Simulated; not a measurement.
**SiF2 (SMILES F[Si]F): the energy, rung by rung**

SiF2 has 3 atoms, charge 0, and is taken as a singlet. SMILES: `F[Si]F`. Geometry: relaxed at GFN2-xTB.

```xyz
3

Si    0.0042   -0.0077   -0.7448
F     1.1659   -0.0173    0.3806
F    -1.1702    0.0250    0.3642
```

Quantity: the energy change with the Si1–F2 bond stretched from 1.617 to 2.426 Å, in eV. The values are calculated.

```tsv
level	kind	program	value (eV)	less FCI/STO-3G	CPU time (all runs)
revPBE/STO-3G (restricted)	GGA	unnamed code	3.21	-0.11	2.7 s
B3LYP/STO-3G (restricted)	global hybrid	unnamed code	3.82	+0.50	2 s
wB97M-V/STO-3G (restricted)	range-separated hybrid	unnamed code	4.28	+0.96	27 s
B2PLYP/STO-3G (restricted)	double hybrid	unnamed code	3.96	+0.64	2.7 s
MP2/STO-3G (restricted)	perturbation theory	unnamed code	4.19	+0.87	0.3 s
BCCD(T)/STO-3G (restricted)	coupled cluster or CI	unnamed code	3.39	+0.07	0.65 s
CCSD/STO-3G (restricted)	coupled cluster or CI	unnamed code	3.38	+0.06	0.4 s
CCSDTQ/STO-3G (restricted)	coupled cluster or CI	unnamed code	3.32	0.00	30 s
FCI/STO-3G	exact in the basis	unnamed code	3.32	0.00	0.95 s
```

FCI/STO-3G is exact within its basis and frozen core, so for wave-function methods in that basis the difference is their error; functionals converge differently with the basis, so for them it is only a difference. The first shape isn't each level's own minimum. The values span 3.21 to 4.28 eV. All rows use very small basis sets, so none should be taken for the real molecule's value. In so small a basis fixed costs decide the times, and correlated methods can beat functionals. CPU times are rough (shared hosts).

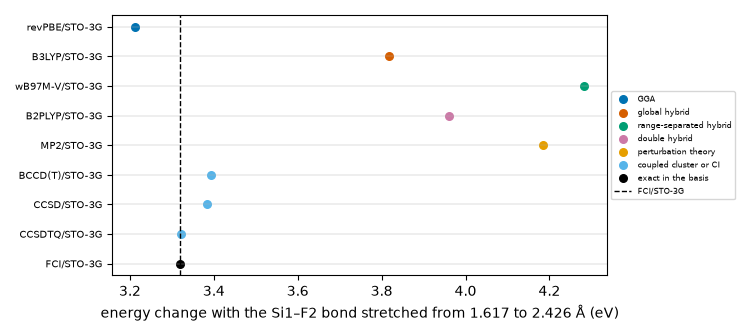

The values of the table, level by level.

Hardware for the timed runs behind this: one thread of Arm Neoverse V1. The machines were shared, and the program was a development build.
